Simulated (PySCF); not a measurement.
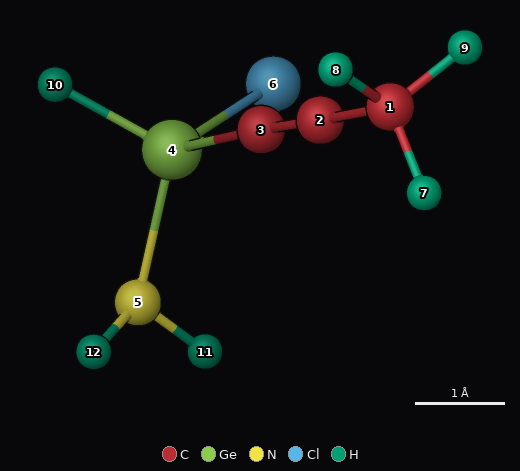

The structure as given in the input (ball-and-stick view, seen at a tilt; atoms are numbered from 1 in the order of the input). Sticks mark near contacts. Bond lengths as drawn: Cl–Ge 2.10 Å, C–C 1.21 to 1.45 Å, C–Ge 1.91 Å, C–H 1.09 Å, Ge–H 1.51 Å, Ge–N 1.81 Å and H–N 1.01 Å.

**NMR shielding calculation, with input and output: C₃H₆ClGeN**

The run: NMR shielding calculation of C₃H₆ClGeN. Method and program: GIAO PBE0/pcSseg-1 NMR shielding, non-relativistic, gas phase (PySCF 2.14.0).

The geometry comes from this level: GFN2-xTB. Figures and captions count atoms from 1; the log counts them from 0 in places.

## What the program printed
```
coarse grid: 49224 points
cycle   1  E = -2708.8867199172  dE = -6.633e-03  |g| = 1.038e+00  |ddm| = 3.925e+00
cycle   2  E = -2708.8295409373  dE =  5.718e-02  |g| = 1.164e+00  |ddm| = 1.630e+00
cycle   3  E = -2709.0030565004  dE = -1.735e-01  |g| = 1.115e-01  |ddm| = 9.800e-01
cycle   4  E = -2709.0047480154  dE = -1.692e-03  |g| = 6.062e-02  |ddm| = 1.354e-01
cycle   5  E = -2709.0055122520  dE = -7.642e-04  |g| = 1.555e-02  |ddm| = 5.881e-02
cycle   6  E = -2709.0055612910  dE = -4.904e-05  |g| = 6.472e-03  |ddm| = 1.446e-02
cycle   7  E = -2709.0055713033  dE = -1.001e-05  |g| = 1.383e-03  |ddm| = 5.620e-03
cycle   8  E = -2709.0055717276  dE = -4.243e-07  |g| = 2.281e-04  |ddm| = 1.373e-03
final grid: 101632 points
cycle   9  E = -2709.0055085568  dE = -2.717e-08  |g| = 2.577e-04  |ddm| = 1.508e-03
cycle  10  E = -2709.0055085490  dE =  7.739e-09  |g| = 3.155e-04  |ddm| = 5.075e-04
cycle  11  E = -2709.0055085715  dE = -2.250e-08  |g| = 8.329e-05  |ddm| = 2.747e-04
cycle  12  E = -2709.0055085732  dE = -1.643e-09  |g| = 1.150e-05  |ddm| = 6.738e-05
cycle  13  E = -2709.0055085732  dE = -4.638e-11  |g| = 4.350e-06  |ddm| = 1.202e-05
```

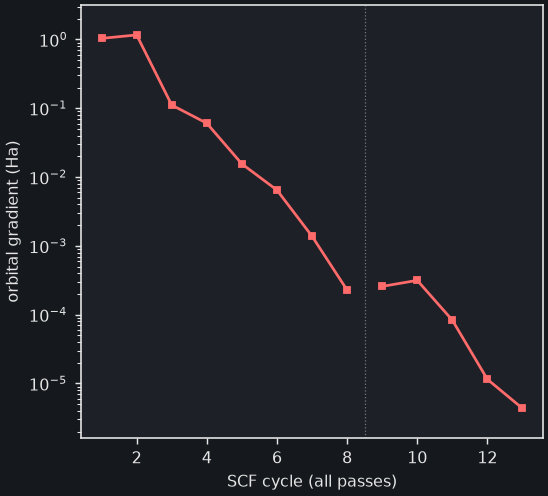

Convergence of the self-consistent field: orbital gradient against the SCF cycle. The dotted line marks the change from a coarse to the final integration grid. The first 8 cycles use a coarse grid, the final grid takes over at cycle 9, and the field converges after 13 cycles in all.

```
converged SCF energy = -2709.0055085732

GIAO shielding tensors (ppm)
atom      isotropic    diamagn.    paramagn.     s11        s22        s33       span
  0 C      181.352     252.059     -70.708    172.996    173.094    197.966     24.970
  1 C       77.371     271.105    -193.733    -15.882    -13.596    261.592    277.474
  2 C       99.103     273.256    -174.154      8.673     14.316    274.319    265.646
  3 Ge    1341.171    2754.097   -1412.926   1276.504   1322.798   1424.211    147.707
  4 N      244.079     320.715     -76.636    200.539    252.989    278.708     78.169
  5 Cl     965.377    1148.326    -182.949    878.572    983.730   1033.829    155.257
  6 H       29.703      29.547       0.156     24.523     28.055     36.530     12.007
  7 H       29.685      27.802       1.883     24.558     27.861     36.637     12.079
  8 H       29.623      28.315       1.308     24.415     28.094     36.360     11.945
  9 H       26.168      26.998      -0.830     19.593     20.381     38.531     18.938
 10 H       31.141      31.839      -0.699     23.510     27.778     42.134     18.624
 11 H       31.488      32.073      -0.585     23.411     26.448     44.603     21.192
```

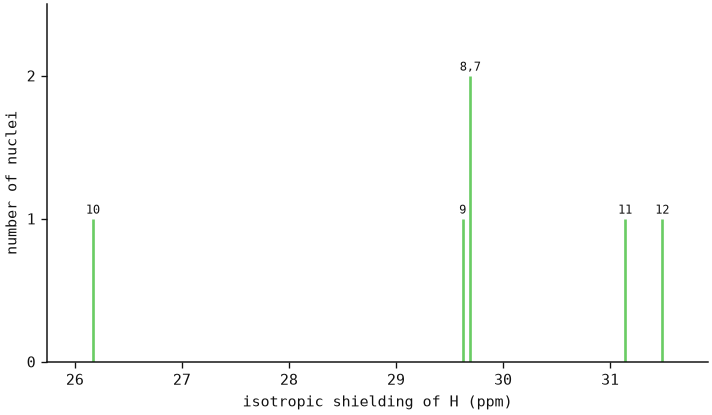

Isotropic shieldings of the hydrogen nuclei in this fixed geometry, labelled by atom number; shielding grows to the right, so chemical shift grows to the left. The least shielded is H10 (26.2 ppm), the most shielded H12 (31.5 ppm).

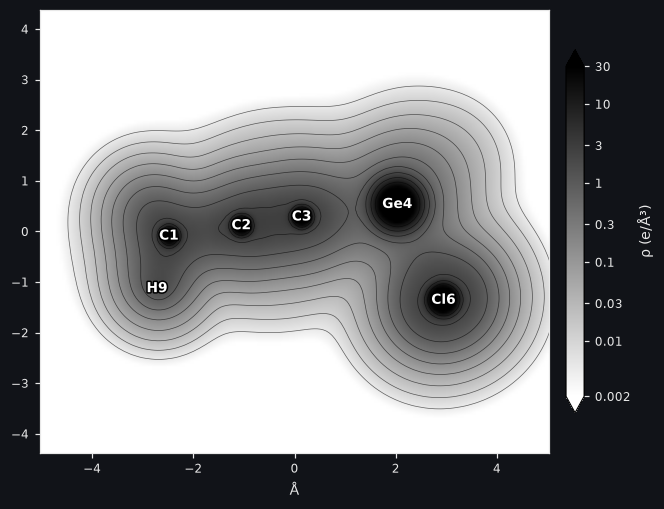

Total electron density on the plane of atoms C3, Ge4 and Cl6. The section cuts through C, Ge, Cl and H sites. C–C (1.21 Å): ρ at the midpoint is about 2.7 e/Å³. C–Ge (1.91 Å): ρ is about 0.89 e/Å³ halfway. Ge–Cl (2.10 Å): ρ at the midpoint is about 0.85 e/Å³. C–H (1.09 Å): ρ at the midpoint is about 2 e/Å³.

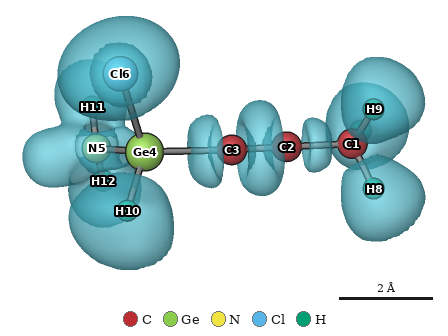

Isosurface of the ELF at 0.75 (cyan), seen from the side. Core shells and regions of very low density are left out. Along the contacts the grid gives the following. C–C (1.21 Å): the ELF peaks at about 0.85 between the atoms (a multiple bond by its length, whose ELF region spreads away from the axis). Ge–N (1.81 Å): the ELF peaks at about 0.90 in the valence shell of N, 0.7 Å from its nucleus, and is about 0.50 at the midpoint.

This output came from the following input.

## Input file
```
{"job": {"kind": "nmr", "xc": "PBE0", "basis": "pcSseg-1"}, "charge": 0, "multiplicity": 1}
C      2.763828    -0.552088     0.035449
C      1.399525    -0.084623     0.131444
C      0.267887     0.321751     0.221715
Ge    -1.547605     0.915611     0.307040
N     -2.795907    -0.400049     0.344107
Cl    -1.962177     2.018891    -1.426238
H      2.777969    -1.618018    -0.190351
H      3.283080    -0.381504     0.978042
H      3.282504    -0.014596    -0.757683
H     -1.757427     1.756378     1.541666
H     -2.983959    -0.876097    -0.526981
H     -2.726521    -1.086342     1.080481
```

The first line tells a small driver script what to run in PySCF; the rest is the geometry in Å.

Launched with:
```bash
OMP_NUM_THREADS=1 python <driver script> task.json out
```

## Results in brief

| quantity | value |
| --- | --- |
| outcome | converged |
| total energy | −2709.005509 hartree |
| HOMO | −7.48 eV |
| LUMO | −0.10 eV |
| dipole moment | 3.39 D |
| isotropic shielding, C | 77.4 to 181.4 ppm |
| isotropic shielding, Ge | 1341.2 ppm |
| isotropic shielding, N | 244.1 ppm |
| isotropic shielding, Cl | 965.4 ppm |
| isotropic shielding, H | 26.2 to 31.5 ppm |
| hardware | 1 CPU thread, shared host |
| wall time | 31 s |
| peak memory | 0.73 GiB |

Spin–orbit coupling is left out, which matters for the heavy atoms.

Hardware: one thread of Intel Xeon Platinum 8488C. The machine was shared with other jobs.
